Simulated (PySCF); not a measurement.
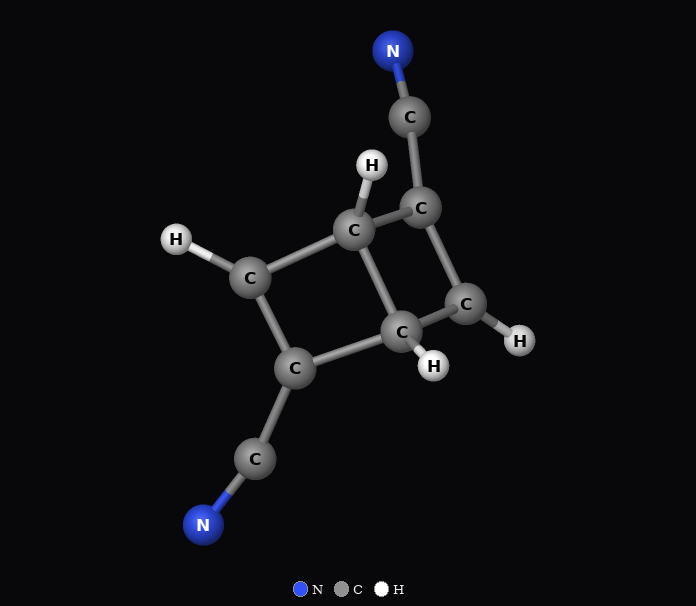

Geometry: a frame of a GFN2-xTB molecular-dynamics simulation, not a minimum. Method: PBE0/pcSseg-1, gas phase (PySCF 2.14.0).

What does the calculation give?

The species is C8H4N2 (`N#CC1=C[C@@H]2C(C#N)=C[C@H]12`).
- dipole moment: 3.81 D
- HOMO energy (Kohn–Sham orbital): −8.11 eV
- LUMO energy (Kohn–Sham orbital): −2.61 eV
- HOMO–LUMO gap: 5.50 eV

Run time: the PBE0/pcSseg-1 NMR shielding run behind this (14 atoms in its input) took 72 s of wall time on one thread (processor not recorded).
